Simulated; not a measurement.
# Run report: Kr (charge +1.25), atomic calculation

- system: Kr with charge +1.25 in the configuration [Ar] 3d10 4s2 4p4.75 (4p: 2.5 up, 2.25 down).
- method: scalar-relativistic Kohn-Sham, PBE, spin-polarised, spherical densities, point nucleus (the in-house radial solver)

Input:
```
Z 36
configuration [Ar] 3d10 4s2 4p2.5 4p2.25
relativity scalar-relativistic
functional pbe,pbe
spin polarised
nucleus point
c 137.035999084
```

Energies in input and log are in hartree, lengths in bohr.

Output:
```
1s      1   1.0000        -520.88670265
2s      1   1.0000         -69.07940951
2p      1   3.0000         -61.14210061
3s      1   1.0000         -10.25823745
3p      1   3.0000          -7.73059100
3d      1   5.0000          -3.54838889
4s      1   1.0000          -1.36051817
4p      1   2.5000          -0.82396487
1s      2   1.0000        -520.88597938
2s      2   1.0000         -69.07900641
2p      2   3.0000         -61.14141119
3s      2   1.0000         -10.25733167
3p      2   3.0000          -7.72957370
3d      2   5.0000          -3.54714509
4s      2   1.0000          -1.35202355
4p      2   2.2500          -0.81566552
Etot -2789.548472577757
Ekin 2853.4210206263388
Encl -6709.725964096811
Eh 1162.765931231404
Exc -96.00946033868854
err 5.950112087878281e-09
it 14
```

Orbitals:

| orbital | occupation | energy (eV) | ⟨r⟩ (bohr) | outer maximum (bohr) |
| --- | --- | --- | --- | --- |
| 1s up | 1 | −14174.0 | 0.04149 | 0.0271 |
| 1s down | 1 | −14174.0 | 0.04149 | 0.0271 |
| 2s up | 1 | −1879.7 | 0.1835 | 0.154 |
| 2s down | 1 | −1879.7 | 0.1835 | 0.154 |
| 2p up | 3 | −1663.8 | 0.1601 | 0.123 |
| 2p down | 3 | −1663.7 | 0.1601 | 0.123 |
| 3s up | 1 | −279.141 | 0.5302 | 0.467 |
| 3s down | 1 | −279.116 | 0.5302 | 0.467 |
| 3p up | 3 | −210.360 | 0.5405 | 0.463 |
| 3p down | 3 | −210.332 | 0.5404 | 0.463 |
| 3d up | 5 | −96.557 | 0.5553 | 0.411 |
| 3d down | 5 | −96.523 | 0.5552 | 0.411 |
| 4s up | 1 | −37.022 | 1.529 | 1.33 |
| 4s down | 1 | −36.790 | 1.529 | 1.33 |
| 4p up | 2.5 | −22.421 | 1.803 | 1.51 |
| 4p down | 2.25 | −22.195 | 1.805 | 1.51 |

Slater integrals of the outer shells (hartree):

```csv
integral,value
"F0(4p,4p)",0.5009
"F2(4p,4p)",0.2621
"F0(4p,4s)",0.5394
"G1(4p,4s)",0.3587
"F0(4p,3d)",0.6536
"F2(4p,3d)",0.1352
"G1(4p,3d)",0.0445
"G3(4p,3d)",0.0413
"F0(4s,4s)",0.5894
"F0(4s,3d)",0.7526
"G2(4s,3d)",0.0633
"F0(3d,3d)",1.6506
"F2(3d,3d)",0.7935
"F4(3d,3d)",0.4999
```

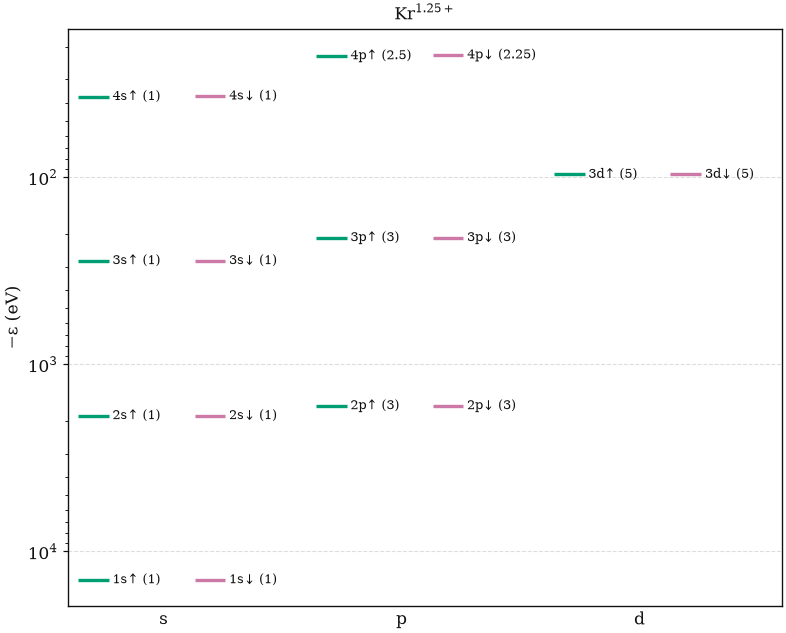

*All occupied levels, on a logarithmic scale of binding energy, are drawn by angular momentum (occupations in brackets, up spins at the left of each column and down spins at the right).*

The highest occupied level is 4p down at −22.2 eV. The highest 4 occupied levels, from the top down, are 4p down (−22.2 eV), 4p up (−22.4 eV), 4s down (−36.8 eV), 4s up (−37.0 eV). The largest exchange splitting (down less up) among the shells drawn in both spins is that of 4s, 0.231 eV.

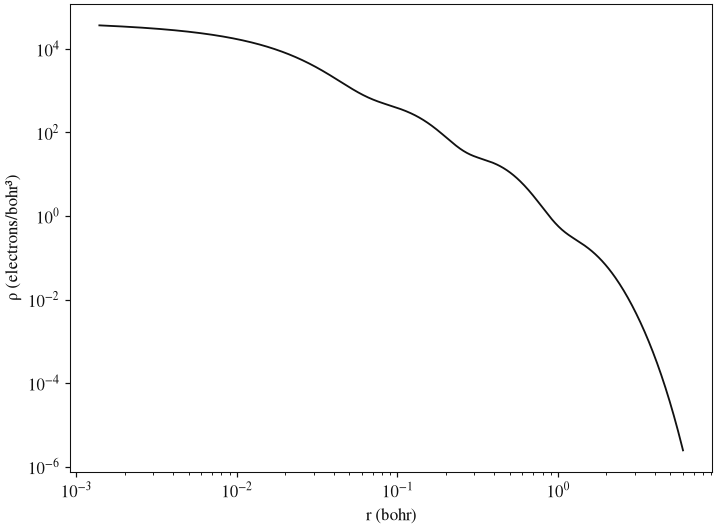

*The electron density ρ(r) on a logarithmic scale.*

The density falls from 37000 electrons/bohr³ at the inner end (r = 0.0014 bohr) to 0.001 at r = 3.66 bohr, a common measure of the size of an atom or ion. The steps in the slope mark the shells; the radial density has its minima at 0.060 and 0.27 bohr.

Results in brief:

```
                       quantity                      value
                        outcome                  converged
                   total energy         −2789.5485 hartree
                 kinetic energy          2853.4210 hartree
        electron–nucleus energy         −6709.7260 hartree
                 Hartree energy          1162.7659 hartree
    exchange–correlation energy         −96.009460 hartree
radius at density 0.001 e/bohr³                  3.66 bohr
                 SCF iterations                         14
                       hardware  1 CPU thread, shared host
```

The run behind this needed 0.24 s on one thread (processor not recorded).
